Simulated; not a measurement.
System: CeMnSi₂, space group P1, 8 atoms in the cell, a distorted cell.

```
Si Ce Mn
1.0
     4.06300   -0.02090   -0.00089
     2.07603   -8.75073    0.02385
     0.00088    0.01119   -4.05139
Si Ce Mn
4 2 2
Direct
  0.46623 0.07367 0.77336
  0.55489 0.92847 0.26569
  0.32063 0.35579 0.72786
  0.72861 0.63432 0.28353
  0.10898 0.79160 0.75313
  0.89293 0.19467 0.24712
  0.76381 0.51277 0.73136
  0.22588 0.50916 0.22858
```

DFT with PBE, PAW plane waves, U = 5.22 eV, J = 0.89 eV on Ce f, spin-polarised, 5×2×5 k mesh, Methfessel-Paxton smearing of 0.025 eV.

What does the calculation give for the electronic structure?

It is a metal. The density of states at the Fermi level is about 2.9 per eV and cell (mean within 0.25 eV), or 0.36 per atom. By projected weight, the states within 0.3 eV of the Fermi level are Mn 3d (55 %), Ce 5d (25 %) and Si 3p (15 %). At the Fermi level spin up gives about 0.96 and spin down about 2 states per eV, a polarisation (up − down)/(up + down) of about −0.3. The two spin channels differ: the cell has a net moment of 5.7 μB, with spin up in the majority.

The run may have settled in a state above the lowest, so this need not be the ground state.

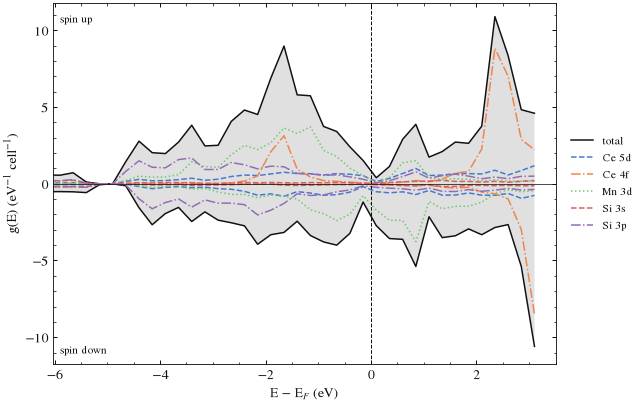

Density of states. Energies are counted from the Fermi level. The partial curves are projected on Löwdin-orthogonalised atomic shells. Spin-down states are drawn negative.

Time and hardware: the run behind this (8 atoms in its input) took 2.3 min of wall time on one thread (processor not recorded). The program was a development build.
